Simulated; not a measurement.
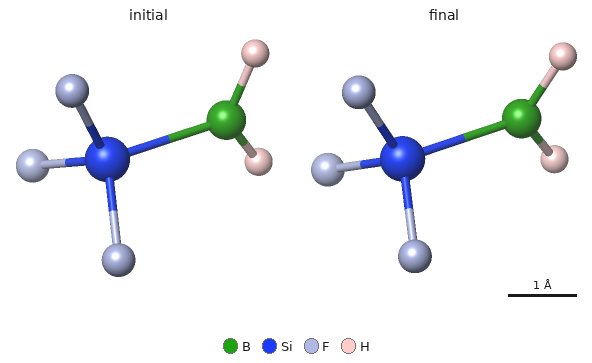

The structure of BSiH₂F₃ (coarse preliminary run) before (left) and after (right) a relaxation, at one scale.

Style: ball-and-stick. Shown from a free direction.

The start comes from a force field.

Theory: RKS PBE-D4/def2-SVP. Settings: force threshold 0.03 eV/Å; at most 200 steps.

**What changed between the two?**

The largest move after the best rigid fit is that of an H atom, 0.19 Å. Largest moves by element: H 0.19 Å, F 0.15 Å, B 0.02 Å, Si 0.02 Å. Some distances before and after: B–H 1.132 → 1.213 Å, B–H 1.159 → 1.212 Å, F–Si 1.667 → 1.627 Å, F–Si 1.641 → 1.624 Å. Bond angles that change, for instance: H–B–H 124.9° → 119.1°, Si–B–H 117.0° → 122.1°, F–Si–F 110.9° → 106.3°. Over 5 geometry steps the energy falls by 22.6 kJ/mol. The largest force component goes from 1.7 to 0.027 eV/Å.

A run of the calculation behind this (7 atoms in its input) needed 8.5 s (wall time) on 2 threads (processor not recorded). The program was a development build.
